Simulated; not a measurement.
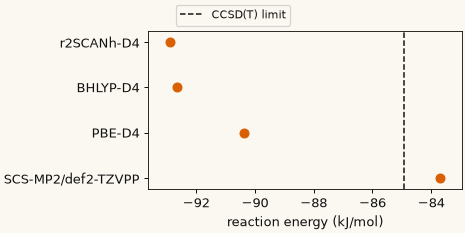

Electronic reaction energy of InN₂H₅O ([NH2][In]([NH2])[OH]) + H₂S (S) → InNH₄SO ([NH2][In]([OH])[SH]) + NH₃ (N) (SMILES in brackets) at several levels (functionals in def2-TZVPP unless a basis is named), isolated molecules at PBE0-D4 triple-zeta geometries, minima by their frequencies, no zero-point or thermal terms. The line is frozen-core CCSD(T) at the basis limit (MP2 extrapolated from triple and quadruple zeta, plus CCSD(T) less MP2 in a smaller set). The distance of SCS-MP2/def2-TZVPP to the limit includes basis error. Core potentials past Kr.

> Which level comes closest to the line (CCSD(T) limit), and which misses most?

Closest SCS-MP2/def2-TZVPP (−83.7 kJ/mol), against −84.9 kJ/mol; farthest r2SCANh-D4 (−92.9 kJ/mol).

> Give the values.

```csv
level,kJ/mol,less CCSD(T) limit
r2SCANh-D4,−92.9,−8.0
BHLYP-D4,−92.7,−7.7
PBE-D4,−90.4,−5.4
SCS-MP2/def2-TZVPP,−83.7,1.2
CCSD(T) limit,−84.9,0.0
```

Note: outer-core shells are correlated without core-valence functions, which makes the correlated values less sure; spin-orbit coupling is left out, and with In it can shift these values.
